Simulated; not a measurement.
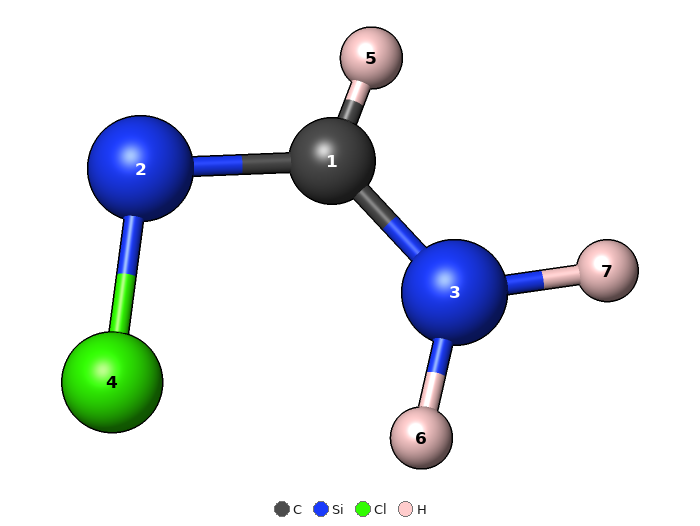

Numbered structure. The geometry was computed by an optimisation with PBE0-D4/def2-TZVP. No frequency run is at hand to confirm it as a minimum.

Give the bond lengths.

```json
{"bond": "C1–Si2", "length (Å)": "1.836"}
{"bond": "C1–Si3", "length (Å)": "1.713"}
{"bond": "C1–H5", "length (Å)": "1.090"}
{"bond": "Si2–Cl4", "length (Å)": "2.121"}
{"bond": "Si3–H6", "length (Å)": "1.473"}
{"bond": "Si3–H7", "length (Å)": "1.483"}
```

The PBE0-D4/def2-TZVP run behind this (7 atoms in its input) needed 40 s (wall time) on 2 threads of Arm Neoverse V2. The host was shared, and the program was a development build.
